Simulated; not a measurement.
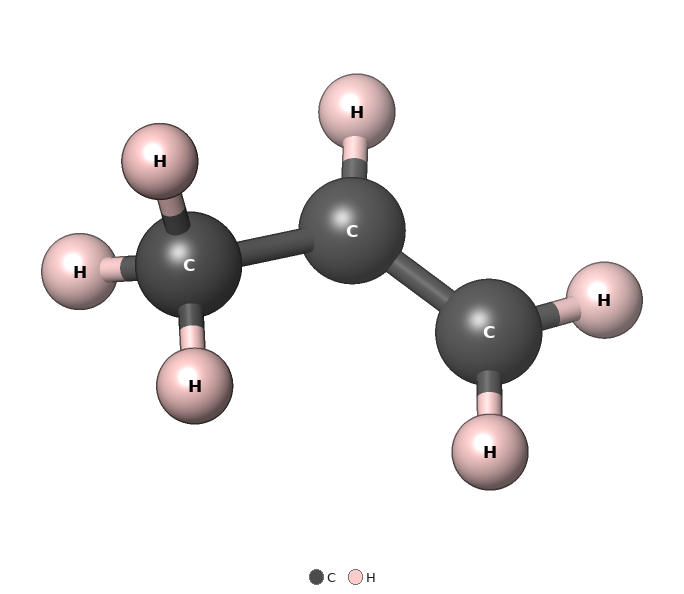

Ball-and-stick drawing of a structure. Every bond is drawn as one stick, whatever its order.

The geometry was computed by an optimisation with PBE0-D4/def2-TZVP.

**What is the molecular formula?**

C3H6, 9 atoms: 3 carbon and 6 hydrogen.

**What is the point group of this geometry?**

Cs.

**Count the bonded pairs by element.**

6 C–H, 2 C–C. Sticks follow a distance rule.

More results for the same structure follow; atom numbers are the same in all pictures, views and colours differ.

**Dipole moment**

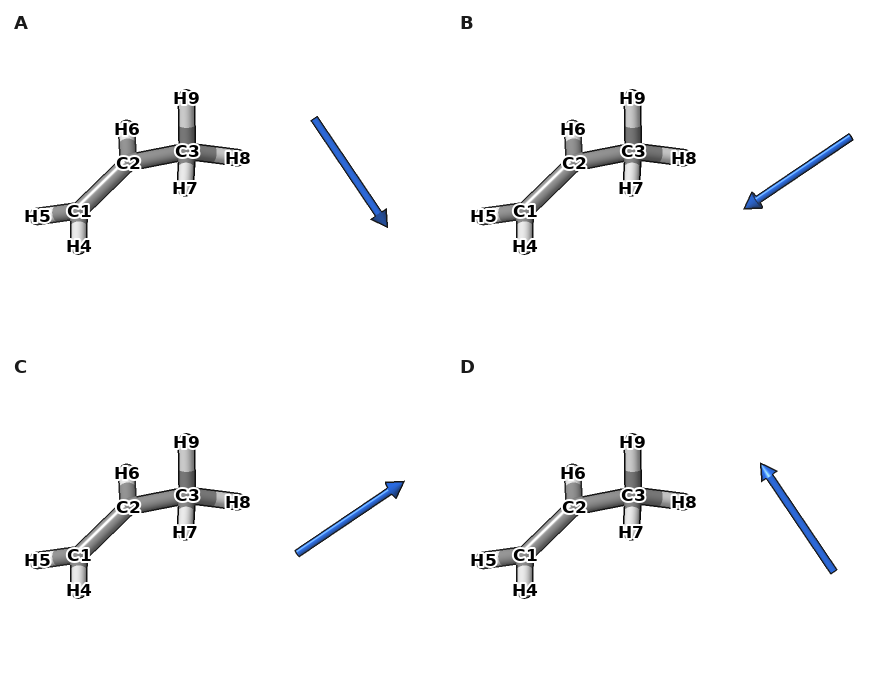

The same molecule four times, each with an arrow. Method: RKS PBE0-D4/def2-TZVP.

**Which arrow points along the dipole moment, from the negative to the positive end?**

C. The dipole moment is 0.42 D; it points from the side of H5 to the side of H8, H9 (the outermost atoms at the two ends).

**Thermal motion**

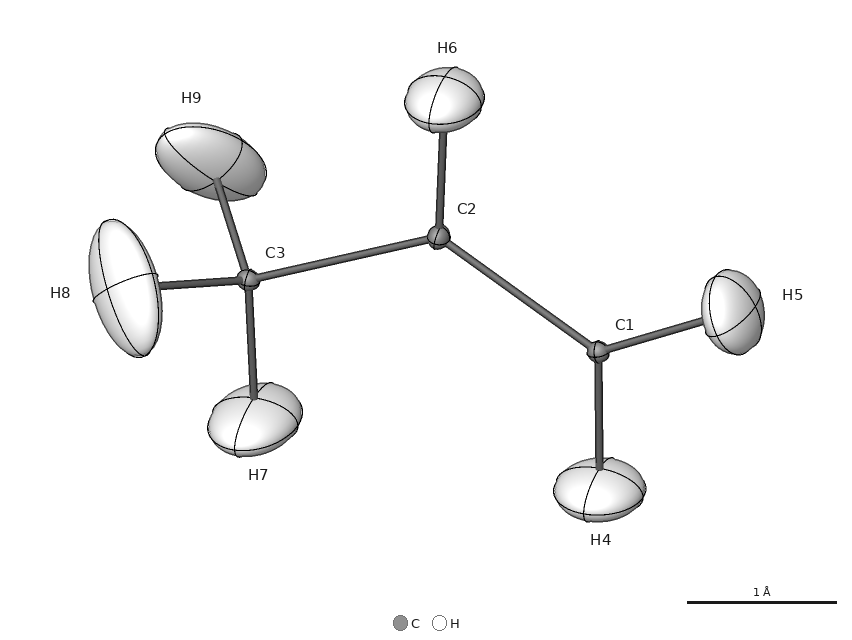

Displacement ellipsoids at the 50 % level, enlarged 1.5 times, from the internal vibrations of the free molecule (harmonic, no overall translation or rotation; no half-axis is drawn under 0.075 Å). Vibrations computed with RKS PBE0-D4/def2-TZVP. Temperature: 200 K.

List U_eq and the three principal root-mean-square amplitudes for each kind of atom.

```csv
atom,U_eq (Å²),rms amplitudes (Å)
C1,0.00080,"0.020, 0.030, 0.033"
C2,0.0012,"0.025, 0.037, 0.041"
C3,0.00067,"0.019, 0.022, 0.034"
H4,0.0143,"0.073, 0.132, 0.142"
H5,0.0134,"0.076, 0.122, 0.140"
H6,0.0126,"0.079, 0.112, 0.138"
H7,0.0182,"0.073, 0.131, 0.179"
"H8, H9",0.0211,"0.074, 0.119, 0.209"
```

**Charges**

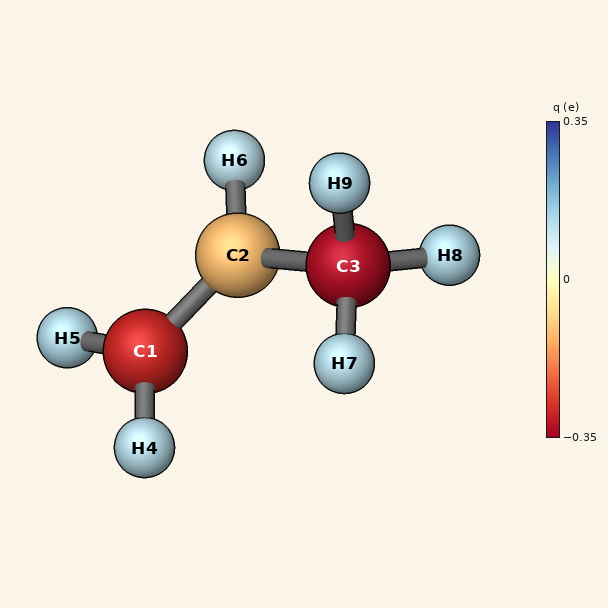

Atoms are coloured by their Mulliken charges. Properties computed with RKS PBE0-D4/def2-TZVP.

**Which atom carries the highest charge (most positive or least negative)?**

H8, H9 (0.13 e).

**And the lowest?**

C3 (−0.32 e).

Give the Mulliken charges atom by atom.

| atom | value (e) |
| --- | --- |
| C1 | −0.29 |
| C2 | −0.11 |
| C3 | −0.32 |
| H4 | 0.12 |
| H5 | 0.12 |
| H6 | 0.11 |
| H7 | 0.12 |
| H8 | 0.13 |
| H9 | 0.13 |

Mulliken values depend strongly on the basis set and can even reverse the polarity of a bond.

Wall-clock times with 9 atoms in the input: PBE0-D4/def2-TZVP relaxation, 7 s; PBE0-D4/def2-TZVP vibrational analysis, 37 s. They ran on 4 threads of Arm Neoverse V1. Launch command: `dft run in.yaml --threads 4 --pin off --events-out ev --progress --plain --max-ram 9574MiB`. The times give a sense of scale, and aren't a controlled comparison. The hosts were shared, so the times are rough. The program was a development build.
